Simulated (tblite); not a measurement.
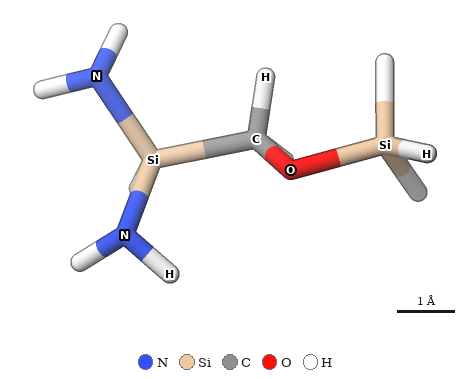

*The input geometry (stick view, seen at a tilt).*

Bond lengths as drawn: C–H 1.10 Å, C–O 1.40 Å, C–Si 1.85 Å, H–N 1.04 to 1.06 Å, H–Si 1.47 to 1.49 Å, N–Si 1.77 to 1.81 Å and O–Si 1.72 Å.

# Geometry relaxation of CH₁₀N₂OSi₂ (part 1 of 4)

- system: CH₁₀N₂OSi₂
- method: GFN2-xTB geometry optimisation, gas phase (tblite 0.8.0)

It belongs to a series of runs on one base structure; here: H on C replaced by OSiH3.

Output
```
step      E/eV     max force
  0    -561.73042    2.403
  1    -562.03235    1.424
  2    -562.14959    0.808
  3    -562.18989    0.825
  4    -562.28064    0.550
  5    -562.31792    0.614
  6    -562.39936    0.687
  7    -562.44137    0.746
  8    -562.47687    0.408
  9    -562.49804    0.347
 10    -562.51897    0.373
 11    -562.54192    0.545
 12    -562.56416    0.494
 13    -562.57954    0.334
 14    -562.58997    0.301
 15    -562.60070    0.285
 16    -562.61310    0.260
 17    -562.62129    0.281
 18    -562.63429    0.438
 19    -562.64925    0.484
 20    -562.66476    0.366
 21    -562.67540    0.178
 22    -562.68150    0.176
 23    -562.68657    0.185
 24    -562.69205    0.216
 25    -562.69703    0.164
 26    -562.70110    0.182
 27    -562.70464    0.157
 28    -562.70830    0.183
 29    -562.71185    0.197
 30    -562.71522    0.180
 31    -562.71846    0.147
 32    -562.72159    0.178
 33    -562.72506    0.160
 34    -562.72906    0.177
 35    -562.73341    0.204
 36    -562.73782    0.206
 37    -562.74199    0.172
 38    -562.74559    0.180
 39    -562.74961    0.215
 40    -562.75437    0.187
 41    -562.75822    0.188
 42    -562.76183    0.126
 43    -562.76405    0.077
 44    -562.76547    0.082
 45    -562.76715    0.121
 46    -562.76911    0.124
 47    -562.77094    0.116
 48    -562.77227    0.080
 49    -562.77322    0.090
 50    -562.77417    0.104
 51    -562.77516    0.077
 52    -562.77585    0.070
 53    -562.77635    0.055
 54    -562.77688    0.059
 55    -562.77762    0.069
 56    -562.77821    0.063
 57    -562.77851    0.034
 58    -562.77863    0.031
 59    -562.77873    0.028
 60    -562.77889    0.043
 61    -562.77913    0.046
 62    -562.77944    0.052
 63    -562.77977    0.055
 64    -562.78009    0.045
 65    -562.78035    0.045
 66    -562.78054    0.035
 67    -562.78070    0.037
 68    -562.78094    0.041
 69    -562.78134    0.070
 70    -562.78190    0.080
 71    -562.78254    0.066
 72    -562.78308    0.042
 73    -562.78348    0.050
 74    -562.78388    0.069
 75    -562.78428    0.063
 76    -562.78474    0.083
 77    -562.78512    0.076
 78    -562.78547    0.059
 79    -562.78611    0.060
 80    -562.78660    0.057
 81    -562.78690    0.040
 82    -562.78702    0.048
 83    -562.78710    0.020
 84    -562.78718    0.019
 85    -562.78731    0.031
 86    -562.78735    0.031
 87    -562.78740    0.012
 88    -562.78743    0.012
 89    -562.78746    0.014
 90    -562.78749    0.016
 91    -562.78754    0.015
 92    -562.78757    0.014
 93    -562.78760    0.015
 94    -562.78764    0.020
 95    -562.78771    0.023
 96    -562.78779    0.020
 97    -562.78786    0.023
 98    -562.78793    0.024
 99    -562.78802    0.027
100    -562.78816    0.035
101    -562.78835    0.034
102    -562.78857    0.029
103    -562.78879    0.035
104    -562.78906    0.039
105    -562.78959    0.066
106    -562.79035    0.106
107    -562.79087    0.183
108    -562.79244    0.125
109    -562.79296    0.096
110    -562.79374    0.078
111    -562.79424    0.051
112    -562.79462    0.065
113    -562.79504    0.050
114    -562.79559    0.085
115    -562.79618    0.118
116    -562.79656    0.159
117    -562.79778    0.074
118    -562.79871    0.065
119    -562.79813    0.175
120    -562.80010    0.158
121    -562.80062    0.130
122    -562.80178    0.112
123    -562.80201    0.142
124    -562.80400    0.140
125    -562.80548    0.074
126    -562.80708    0.213
127    -562.80807    0.103
128    -562.80818    0.120
129    -562.80983    0.125
130    -562.81058    0.099
131    -562.81185    0.088
132    -562.81361    0.110
133    -562.81435    0.107
134    -562.81578    0.110
135    -562.81648    0.097
136    -562.81772    0.102
137    -562.81809    0.157
138    -562.81931    0.181
139    -562.82007    0.079
140    -562.82113    0.066
141    -562.82202    0.090
142    -562.82315    0.086
143    -562.82458    0.096
144    -562.82663    0.110
145    -562.82698    0.176
146    -562.82983    0.095
147    -562.83174    0.108
148    -562.83493    0.150
149    -562.83572    0.218
150    -562.83741    0.124
151    -562.83872    0.066
152    -562.83959    0.092
153    -562.84062    0.076
154    -562.84114    0.069
155    -562.84165    0.083
156    -562.84226    0.055
157    -562.84288    0.056
158    -562.84355    0.053
159    -562.84378    0.044
160    -562.84401    0.039
161    -562.84419    0.045
162    -562.84437    0.046
163    -562.84462    0.034
164    -562.84482    0.036
165    -562.84505    0.040
166    -562.84523    0.032
167    -562.84540    0.044
168    -562.84561    0.034
169    -562.84592    0.039
170    -562.84628    0.039
171    -562.84664    0.051
172    -562.84696    0.053
173    -562.84720    0.050
174    -562.84739    0.051
175    -562.84756    0.037
176    -562.84772    0.036
177    -562.84788    0.034
178    -562.84806    0.049
179    -562.84828    0.059
180    -562.84854    0.048
181    -562.84884    0.041
182    -562.84910    0.048
183    -562.84934    0.036
184    -562.84952    0.029
185    -562.84971    0.033
186    -562.84990    0.037
187    -562.85014    0.038
188    -562.85034    0.029
189    -562.85052    0.040
190    -562.85068    0.028
191    -562.85085    0.031
192    -562.85099    0.027
193    -562.85109    0.029
194    -562.85117    0.015
195    -562.85124    0.023
196    -562.85127    0.017
197    -562.85129    0.009
```

Trajectory as extended XYZ (Å, eV, eV/Å), 51 of the 198 frames kept, from step=0 to step=197
```
16
Properties=species:S:1:pos:R:3:forces:R:3 step=0 energy=-561.73042
N    -2.0297    1.3984    1.1474   -0.5930   0.3890  -1.4120
Si   -1.3452    0.1863    0.0506   -1.7580  -0.8610   0.6950
N    -1.9258   -1.4815    0.4368   -0.0320   0.8080  -2.2200
C     0.4998    0.2809   -0.0177    0.4780   0.5990  -0.0420
O     1.1329   -0.8361    0.5484    2.3710   0.3330  -0.2080
Si    2.8111   -0.5301    0.3631   -0.8310  -0.4480   0.3300
H    -1.6013    2.3334    0.9625   -0.5740  -1.0230   0.4160
H    -3.0492    1.4777    0.8984    1.3300   0.0800   0.7090
H    -1.8378    0.4979   -1.3049    0.0300   0.0910  -0.2790
H    -2.8379   -1.5491   -0.1014    1.2290  -0.2850   1.1040
H    -1.2683   -2.1331   -0.0651   -0.8800   0.6150   0.9240
H     0.8522    1.1760    0.5227   -0.2680  -0.0220  -0.3080
H     0.8213    0.3961   -1.0680   -0.0930   0.0800   0.2480
H     3.6529   -1.3895    1.2038   -0.4520   0.0280  -0.1250
H     3.1117   -0.7164   -1.0756   -0.0480   0.0750   0.2820
H     3.0057    0.8982    0.7551    0.0890  -0.4590  -0.1140
16
Properties=species:S:1:pos:R:3:forces:R:3 step=4 energy=-562.28064
N    -2.0377    1.3726    1.0645   -0.3320   0.3180   0.2130
Si   -1.3840    0.1801    0.0205    0.0910  -0.0180  -0.5190
N    -1.9161   -1.4120    0.3365   -0.2540  -0.4530  -0.0240
C     0.4928    0.2884   -0.0062    0.3230   0.2410  -0.0860
O     1.2395   -0.7873    0.5330   -0.0250  -0.0340   0.1380
Si    2.8417   -0.5406    0.3663   -0.2750   0.0010  -0.0280
H    -1.6222    2.2897    0.9982    0.1300  -0.0410   0.1510
H    -3.0340    1.5005    0.9636   -0.0490  -0.0860   0.2330
H    -1.8306    0.5102   -1.3367    0.0050   0.1710  -0.5070
H    -2.8343   -1.6042   -0.0373   -0.0640  -0.1190   0.2450
H    -1.2944   -2.1319   -0.0010    0.0650  -0.0430   0.2270
H     0.8214    1.2005    0.4994   -0.1710   0.1260  -0.0110
H     0.8019    0.4118   -1.0492   -0.0760   0.0820  -0.0630
H     3.6032   -1.4089    1.2063    0.0300  -0.4500   0.3150
H     3.1159   -0.7077   -1.0454    0.2580  -0.0300  -0.3740
H     3.0293    0.8478    0.7435    0.3440   0.3350   0.0890
16
Properties=species:S:1:pos:R:3:forces:R:3 step=8 energy=-562.47687
N    -2.0699    1.3552    1.0096    0.1220  -0.1110  -0.1110
Si   -1.4060    0.1919   -0.1001   -0.3160  -0.0180   0.2160
N    -1.9368   -1.4025    0.2611    0.0870   0.0470   0.0710
C     0.5003    0.3235   -0.0109   -0.3440   0.0920  -0.1990
O     1.2818   -0.7270    0.5442   -0.2650   0.1980  -0.0610
Si    2.8915   -0.5487    0.3642   -0.0820   0.0480   0.0490
H    -1.6084    2.2504    1.0678    0.0290  -0.0820   0.0440
H    -3.0654    1.5071    1.0759    0.0860  -0.1950  -0.0490
H    -1.8165    0.5612   -1.4825    0.1130  -0.0120   0.0150
H    -2.8800   -1.6944    0.0655    0.0470   0.0700   0.0370
H    -1.2918   -2.1601    0.1076   -0.0070   0.0240   0.0680
H     0.7590    1.2659    0.4810    0.0300  -0.0550   0.0510
H     0.7819    0.4513   -1.0572    0.2810   0.0570  -0.1180
H     3.5314   -1.5134    1.2583   -0.2290   0.0780  -0.1860
H     3.1800   -0.7042   -1.0761    0.1490  -0.0310   0.1900
H     3.1413    0.8527    0.7474    0.2970  -0.1090  -0.0160
16
Properties=species:S:1:pos:R:3:forces:R:3 step=12 energy=-562.56416
N    -2.0753    1.3377    0.9752   -0.0550  -0.0070   0.1430
Si   -1.4567    0.1910   -0.1473    0.4420   0.0070  -0.2200
N    -1.9414   -1.4028    0.2427   -0.0360  -0.1090   0.0930
C     0.4536    0.3710   -0.0611    0.3280   0.0190  -0.0180
O     1.2499   -0.6534    0.5327    0.0530  -0.0830  -0.0830
Si    2.8720   -0.5383    0.3717   -0.1770   0.0780  -0.0310
H    -1.5912    2.2086    1.1159   -0.0110  -0.0400  -0.0110
H    -3.0622    1.4602    1.1258   -0.0040  -0.0640  -0.0380
H    -1.7862    0.5818   -1.5521   -0.0640  -0.1170   0.1730
H    -2.8892   -1.7237    0.1329    0.0810   0.0800  -0.0010
H    -1.2882   -2.1670    0.1832   -0.0140   0.1230   0.0050
H     0.7191    1.2890    0.4742   -0.2200   0.1210  -0.1510
H     0.8256    0.4920   -1.0851   -0.1530   0.1600   0.0010
H     3.4352   -1.5564    1.2457   -0.2020   0.0090  -0.0380
H     3.2509   -0.7116   -1.0465   -0.0310  -0.0280   0.1590
H     3.2764    0.8310    0.7482    0.0640  -0.1470   0.0160
16
Properties=species:S:1:pos:R:3:forces:R:3 step=16 energy=-562.61310
N    -2.0703    1.3102    0.9722    0.0930  -0.0870  -0.0050
Si   -1.4265    0.1857   -0.1728   -0.1950   0.0140   0.1300
N    -1.9358   -1.3950    0.2556    0.1120   0.0770   0.0580
C     0.4672    0.3993   -0.0923   -0.1810   0.0980  -0.0410
O     1.2319   -0.6286    0.5098    0.0350   0.1160  -0.0630
Si    2.8443   -0.5251    0.3758    0.2340  -0.1100   0.0270
H    -1.5885    2.1786    1.1367   -0.0560  -0.0260  -0.0140
H    -3.0576    1.4186    1.1362    0.0620  -0.0760  -0.0790
H    -1.7853    0.5684   -1.5601   -0.0770  -0.0790   0.0160
H    -2.8823   -1.7188    0.1613    0.0330   0.0980  -0.0360
H    -1.2825   -2.1558    0.2189    0.0580  -0.0390  -0.0110
H     0.6654    1.3292    0.4462    0.0800   0.0760  -0.0340
H     0.8314    0.5470   -1.1116    0.0150   0.0790  -0.0430
H     3.3410   -1.5773    1.2320   -0.1030  -0.1420   0.1420
H     3.2813   -0.7228   -1.0073   -0.0510  -0.0270  -0.1350
H     3.3587    0.7953    0.7554   -0.0600   0.0290   0.0880
16
Properties=species:S:1:pos:R:3:forces:R:3 step=20 energy=-562.66476
N    -2.0499    1.2589    0.9846   -0.0690   0.0790   0.1610
Si   -1.4197    0.1800   -0.1872    0.1130   0.0250  -0.2390
N    -1.9019   -1.3833    0.2943    0.0160  -0.0790   0.1010
C     0.4594    0.4699   -0.1436    0.1150   0.0760  -0.0480
O     1.2362   -0.5545    0.4557    0.1600   0.3200  -0.0760
Si    2.8640   -0.5428    0.3878   -0.1740  -0.0180  -0.0490
H    -1.5996    2.1360    1.1609    0.0510   0.1730   0.0070
H    -3.0381    1.3381    1.1276   -0.1850  -0.0050   0.0350
H    -1.8196    0.5233   -1.5722   -0.0970  -0.0430   0.0030
H    -2.8545   -1.6793    0.1895   -0.0080  -0.0780  -0.0200
H    -1.2569   -2.1484    0.2632    0.0630  -0.1280  -0.0430
H     0.6160    1.4134    0.3934    0.1910  -0.1130   0.0440
H     0.8290    0.6497   -1.1598   -0.0270  -0.0630   0.0410
H     3.1799   -1.6582    1.2680   -0.0410   0.0650  -0.0330
H     3.3039   -0.7478   -1.0040   -0.0050  -0.0230   0.0750
H     3.4441    0.7539    0.7978   -0.1030  -0.1860   0.0430
16
Properties=species:S:1:pos:R:3:forces:R:3 step=24 energy=-562.69205
N    -2.0444    1.2458    1.0124   -0.0170   0.0140  -0.1250
Si   -1.4057    0.1814   -0.1880   -0.0810   0.0310   0.1180
N    -1.8742   -1.3853    0.3368    0.0580   0.0320  -0.0460
C     0.4682    0.5142   -0.1726   -0.0490   0.0660   0.0070
O     1.2438   -0.4950    0.4259   -0.1240  -0.1640   0.0660
Si    2.8554   -0.5553    0.3848    0.0710  -0.0280   0.0110
H    -1.6099    2.1430    1.1613   -0.1390  -0.0380  -0.0210
H    -3.0448    1.3033    1.1151    0.0640   0.0750   0.0720
H    -1.8595    0.4888   -1.5664   -0.0360  -0.0200   0.0350
H    -2.8296   -1.6652    0.1852    0.1130  -0.0980   0.0250
H    -1.2389   -2.1610    0.2591   -0.0350   0.0170  -0.0400
H     0.6365    1.4403    0.3806    0.0900   0.1280  -0.0220
H     0.8282    0.6868   -1.1888    0.0160   0.0280  -0.0700
H     3.1070   -1.6758    1.2764   -0.0250   0.0150  -0.0340
H     3.3072   -0.7664   -0.9948    0.0610  -0.0430  -0.0320
H     3.4531    0.7094    0.8291    0.0340  -0.0150   0.0550
16
Properties=species:S:1:pos:R:3:forces:R:3 step=28 energy=-562.70830
N    -2.0529    1.2412    1.0062   -0.0640   0.0910   0.0290
Si   -1.4028    0.1882   -0.1873    0.0360  -0.0070  -0.0540
N    -1.8437   -1.3833    0.3521    0.0100  -0.0660  -0.0420
C     0.4720    0.5623   -0.1941   -0.0030  -0.0490   0.0220
O     1.2316   -0.4666    0.4084    0.0300   0.0540  -0.1000
Si    2.8470   -0.5675    0.3828   -0.0960   0.0050  -0.0080
H    -1.6422    2.1433    1.1651    0.0340   0.0940  -0.0180
H    -3.0474    1.2899    1.1359   -0.0910  -0.0290   0.0430
H    -1.8953    0.4615   -1.5629    0.0190  -0.0050   0.0690
H    -2.7913   -1.6856    0.2001   -0.0220   0.0210   0.0250
H    -1.2245   -2.1683    0.2580    0.1740   0.0450  -0.0350
H     0.6638    1.4909    0.3576   -0.0150  -0.0420  -0.1030
H     0.8283    0.7255   -1.2195   -0.0340  -0.0210   0.1170
H     3.0329   -1.6950    1.2747    0.0130  -0.0770   0.0130
H     3.3325   -0.7913   -0.9866    0.0040  -0.0120   0.0250
H     3.4843    0.6635    0.8655    0.0060  -0.0010   0.0160
16
Properties=species:S:1:pos:R:3:forces:R:3 step=32 energy=-562.72159
N    -2.0740    1.2642    1.0015    0.0020   0.0110   0.0060
Si   -1.4025    0.1964   -0.1728   -0.0670   0.0410   0.0920
N    -1.8107   -1.3924    0.3495    0.0520   0.0440  -0.0160
C     0.4690    0.5817   -0.1981   -0.0100  -0.0080  -0.0550
O     1.2242   -0.4558    0.3823    0.0050  -0.0470   0.0730
Si    2.8333   -0.5812    0.3816    0.0960  -0.0390   0.0580
H    -1.6704    2.1729    1.1530   -0.0350   0.0020  -0.0260
H    -3.0673    1.2866    1.1597    0.0280  -0.0140   0.0010
H    -1.9216    0.4402   -1.5358    0.0110   0.0520  -0.0640
H    -2.7594   -1.7005    0.2094    0.0670  -0.0210   0.0330
H    -1.1709   -2.1595    0.2327    0.0630   0.0710  -0.0120
H     0.6944    1.5174    0.3231   -0.0940  -0.0220   0.0990
H     0.8171    0.7382   -1.2204   -0.0480  -0.0350  -0.1680
H     2.9995   -1.7187    1.2728   -0.0230  -0.0140  -0.0470
H     3.3448   -0.8127   -0.9793   -0.0180   0.0170   0.0580
H     3.4869    0.6321    0.8969   -0.0280  -0.0380  -0.0330
16
Properties=species:S:1:pos:R:3:forces:R:3 step=35 energy=-562.73341
N    -2.0969    1.2861    0.9959    0.0520  -0.0730   0.0250
Si   -1.4121    0.2106   -0.1610   -0.0130   0.0440  -0.1990
N    -1.7752   -1.3938    0.3372    0.0350   0.0690   0.0570
C     0.4639    0.5983   -0.2174   -0.0370  -0.0320  -0.0110
O     1.2215   -0.4399    0.3668   -0.0130   0.0350   0.0130
Si    2.8287   -0.5967    0.3917   -0.0320  -0.0400   0.0440
H    -1.6951    2.1959    1.1463   -0.1130  -0.0160  -0.0110
H    -3.0841    1.2730    1.1922    0.0940   0.0490  -0.0180
H    -1.9354    0.4382   -1.5366    0.0350   0.0540   0.0830
H    -2.7231   -1.7228    0.2387    0.1750  -0.0520   0.0200
H    -1.1040   -2.1351    0.2229   -0.0560   0.0770  -0.0030
H     0.6859    1.5361    0.3052   -0.0420  -0.0670   0.0170
H     0.7984    0.7478   -1.2501   -0.0600  -0.0460   0.0210
H     2.9507   -1.7546    1.2619   -0.0180  -0.0130  -0.0080
H     3.3626   -0.8280   -0.9540    0.0080  -0.0070  -0.0570
H     3.5067    0.5937    0.9162   -0.0150   0.0180   0.0270
```

Time and hardware: the GFN2-xTB geometry optimisation behind this (16 atoms in its input) took 2.2 s on one thread of Arm Neoverse N1, with a peak memory of 0.18 GiB. The host was shared with other jobs, which can slow a run.
